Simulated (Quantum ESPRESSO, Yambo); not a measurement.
WSeS (2H monolayer (Janus)), treated twice.

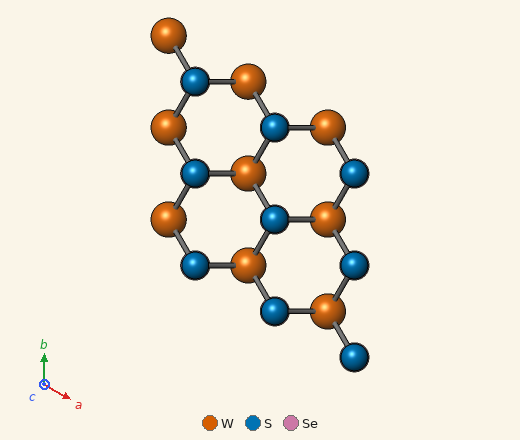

The structure (tungsten orange, sulfur blue, selenium pink). 3×3×1 cells are drawn.

The cell holds 3 atoms: 1 W, 1 S and 1 Se. Cell: a = 3.253 Å, b = 3.253 Å, c = 16.000 Å, α = 90.0°, β = 90.0°, γ = 120.0°. Vacuum lies along c.

```xyz
3
Lattice="3.2527 0.0000 0.0000 -1.6264 2.8169 0.0000 0.0000 0.0000 16.0000" Properties=species:S:1:pos:R:3
W     0.0000    1.8780    8.0590
S     1.6264    0.9390    9.5959
Se    1.6264    0.9390    6.3451
```

The structure was relaxed with PBE. The runs that relaxed it are not among those shown. Spin-orbit coupling is left out unless a run names it.

The first (Yambo, G0W0 on PBE, norm-conserving files, 9×9×1 mesh, 154 bands, screening to 142.9 eV, Godby-Needs plasmon pole) moved the gap on the mesh from 1.70 eV to 2.66 eV.

**Question.** What gap does the second give (Yambo, one-shot Hartree-Fock on PBE, norm-conserving files, 9×9×1 mesh, 154 bands, static)?

6.24 eV, that is +3.57 eV from the first. Without screening, exchange opens the gap far too much.

The many-body steps are scalar-relativistic: spin-orbit coupling is not in them.

Wall times in the study that this comes from, which may hold more runs than are used here (WSeS, 3 atoms, cutoff 104 Ry), all on 8 MPI ranks of Arm Neoverse V2, shared host:

| program | run | level | k-mesh | bands | wall time |
| --- | --- | --- | --- | --- | --- |
| Quantum ESPRESSO's pw.x | SCF | PBE | 12×12×1 | – | 24 s |
| Quantum ESPRESSO's pw.x | states at fixed density | PBE | 9×9×1 | 306 | 1.9 min |

Each time is that of one step. Some steps read the files of earlier runs, which need not all be listed here.

[Paths, hosts, dates, memory and timing lines, banners, echoed tables and standing remarks are left out of the program output.]

[Logs are printed without paths, hosts, clocks, repeated set-up lines and the standing remarks that a program may print on its own settings, such as how far it seeks lower states.]

[Runs of the session that timed out or met a known fault of the program may be left out.]

[Hosts, paths, dates, database ids (printed as entryN), source tags and the programs' standing remarks are cut or masked in the printed files.]

[This study's Quantum ESPRESSO runs used version 7.5.]
